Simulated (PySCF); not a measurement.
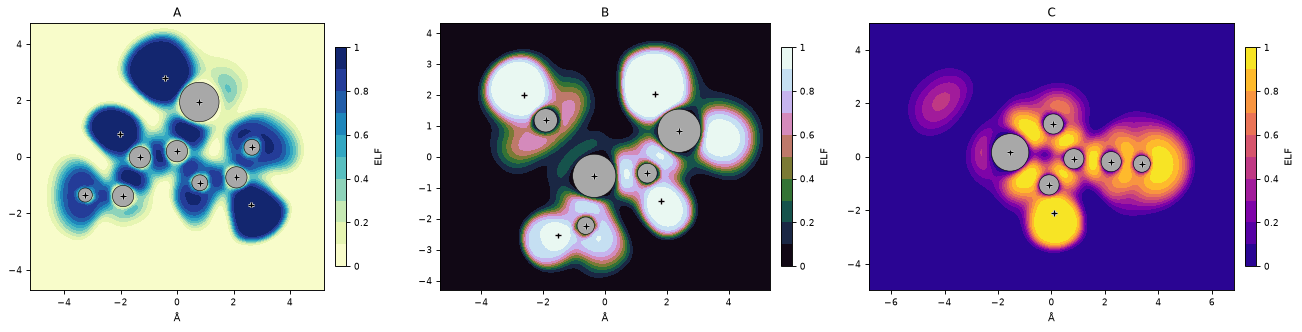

The electron localisation function of 3 systems, each on a plane through atoms (crosses mark nuclei in the plane; grey discs cover the cores).

Theory: PBE0/pcSseg-1, SCF density, gas phase, non-relativistic in PySCF 2.14.0.

System 1: C4H5F3O2Si, the plane of atoms O3, C2 and H11. Geometry: GFN2-xTB.

```xyz
15

O    -2.1397    1.5108   -0.5733
C    -1.0036    1.8901   -0.6428
O     0.0615    1.1744   -0.3694
C    -0.1364   -0.1336    0.0355
Si   -1.9176   -0.8224    0.1765
C     0.9559   -0.8432    0.3065
C     2.3380   -0.2805    0.1882
F     2.6300    0.1346   -1.0586
F     2.5411    0.7820    0.9895
F     3.2745   -1.1830    0.5141
H    -0.7108    2.9039   -0.9504
H    -1.6345   -2.1971    0.6249
H    -2.5242   -0.9117   -1.1437
H    -2.6289   -0.1498    1.2537
H     0.8903   -1.8667    0.6274
```

System 2: C3H9NOSi2, the plane of atoms Si2, O1 and H8. Geometry: GFN2-xTB.

```csv
atom,x (Å),y (Å),z (Å)
O,-0.6517,-2.1651,1.1053
Si,-0.3374,-0.7845,0.2893
N,1.3809,-0.7739,0.2197
Si,2.4432,0.5035,-0.2640
C,-1.3632,-0.3056,-1.2285
C,-1.8621,0.7880,-0.6506
C,-1.2669,0.8424,0.7312
H,-1.5578,-2.4216,1.2518
H,1.8064,-1.6015,0.6028
H,3.5949,-0.1304,-0.9103
H,1.6967,1.3592,-1.1822
H,2.8915,1.2794,0.9011
H,-1.5611,-0.6491,-2.2317
H,-2.5505,1.5159,-1.0529
H,-0.6539,1.7290,0.8854
H,-2.0166,0.8234,1.5223
```

System 3: C7H7NSi, the plane of atoms Si4, C9 and C6. Geometry: GFN2-xTB.

```yaml
atoms:
  - { symbol: C, position_ang: [3.6747, -0.4523, -0.4029] }
  - { symbol: C, position_ang: [2.7130, -0.1534, 0.2438] }
  - { symbol: C, position_ang: [1.5432, 0.2160, 1.0021] }
  - { symbol: Si, position_ang: [0.2123, 1.0028, -0.1168] }
  - { symbol: C, position_ang: [-1.4882, 1.1978, 0.6966] }
  - { symbol: C, position_ang: [-2.0703, 0.2800, -0.0973] }
  - { symbol: C, position_ang: [-3.3957, -0.1754, -0.1000] }
  - { symbol: N, position_ang: [-4.4775, -0.5621, -0.1043] }
  - { symbol: C, position_ang: [-0.9831, -0.2131, -1.0261] }
  - { symbol: H, position_ang: [4.5284, -0.7222, -0.9484] }
  - { symbol: H, position_ang: [1.1465, -0.6707, 1.5021] }
  - { symbol: H, position_ang: [1.8363, 0.9266, 1.7776] }
  - { symbol: H, position_ang: [0.7250, 2.1229, -0.9040] }
  - { symbol: H, position_ang: [-1.9691, 1.7662, 1.4755] }
  - { symbol: H, position_ang: [-1.2014, -0.0033, -2.0716] }
  - { symbol: H, position_ang: [-0.8017, -1.2834, -0.9378] }
```

Question: Which map belongs to which system?

Answer: Panel A is system 1, C4H5F3O2Si: the plane holds O, C, Si, F and H. C–O (1.20 Å): the ELF peaks at about 0.85 between the atoms (a short, multiple covalent bond). Panel B is system 2, C3H9NOSi2: the plane holds O, Si, N, C and H. Si–O (1.63 Å): the ELF peaks at about 0.85 between the atoms: a shared but strongly polarised pair. Panel C is system 3, C7H7NSi: the plane holds Si, C, N and H. C–N (1.15 Å): the ELF peaks at about 0.90 between the atoms; a multiple bond.

Run times: 3 timed runs behind this (PBE0/pcSseg-1 NMR shielding; inputs of 15 to 16 atoms) needed 50 s to 2.4 min of wall time each, on one thread of Arm Neoverse N1 or Intel Xeon at 2.5 GHz. The hosts were shared with other jobs.
